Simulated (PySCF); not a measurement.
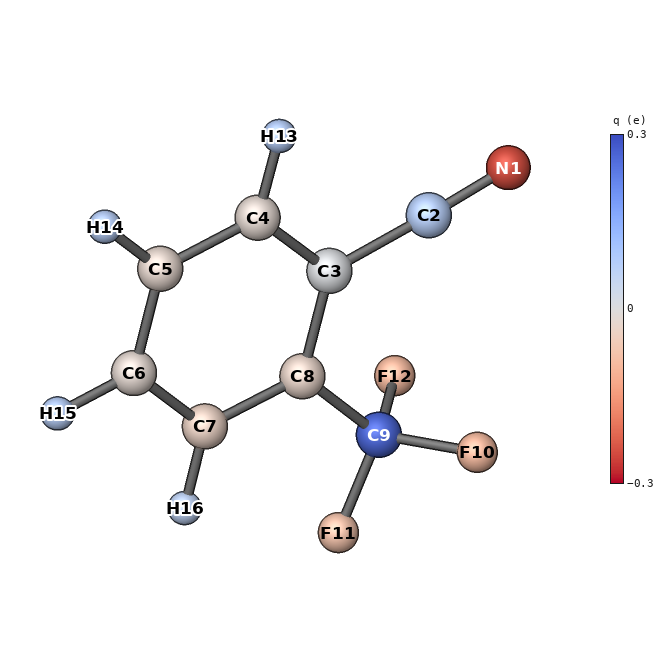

Atoms are coloured by their Hirshfeld charges. The geometry was computed by an optimisation with PBE0-D3(BJ)/def2-SVP. No frequency run is at hand to confirm it as a minimum. Method: PBE0/pcSseg-1 in chloroform (IEF-PCM) (PySCF 2.14.0).

### Which atom carries the highest charge (most positive or least negative)?

C9 (0.26 e).

### And the lowest?

N1 (−0.24 e).

List the Hirshfeld charges.

| atom | value (e) |
| --- | --- |
| N1 | −0.24 |
| C2 | 0.07 |
| C3 | 0.01 |
| C4 | −0.02 |
| C5 | −0.02 |
| C6 | −0.02 |
| C7 | −0.04 |
| C8 | −0.03 |
| C9 | 0.26 |
| F10 | −0.09 |
| F11 | −0.07 |
| F12 | −0.09 |
| H13 | 0.08 |
| H14 | 0.07 |
| H15 | 0.07 |
| H16 | 0.06 |

The PBE0/pcSseg-1 NMR shielding run behind this (16 atoms in its input) took 1.9 min on one thread (processor not recorded).
